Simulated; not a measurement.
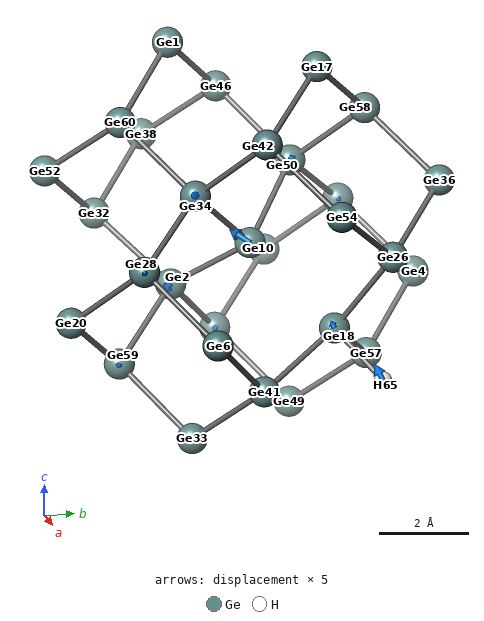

This is a relaxation of a defect cell of composition Ge64H. The starting structure is drawn; blue arrows show the displacements, magnified 5 times.

Style: ball-and-stick. Shown: the atoms within 5.0 Å of the atom that moves most (axes of the cell of the calculation), slightly off an axis.

Level of theory: DFT, HSE06, PAW, plane waves. (plane-wave cutoff 420 eV; k-point mesh 1 × 1 × 1; mesh shifted by (0.25, 0.25, 0.25); collinear spin; atoms relaxed in a fixed cell; force threshold 0.03 eV/Å; at most 80 steps)

Q: What happened in the run?

A: Over 2 geometry steps the energy falls by 40.3 meV per cell of the calculation. Largest force component: 0.22 eV/Å at the start, 0.012 eV/Å at the end. The largest move is that of a Ge atom, 0.12 Å along [−2 −2 1]. Largest moves by element: Ge 0.12 Å, H 0.08 Å. The lattice vectors keep their values. Near-neighbour distances that change, for instance: Ge–H 1.669 → 1.626 Å, Ge–Ge 2.479 → 2.465 Å, Ge–Ge 2.444 → 2.451 Å. Bond angles that change, for instance: Ge–Ge–Ge 115.8° → 112.0°, Ge–Ge–Ge 114.9° → 111.1°, Ge–Ge–Ge 103.6° → 107.3°. The run took 120 s on 1 × NVIDIA H100 80GB HBM3 with 11 threads of AMD EPYC 7R13 Processor, peak memory 5.7 GiB.
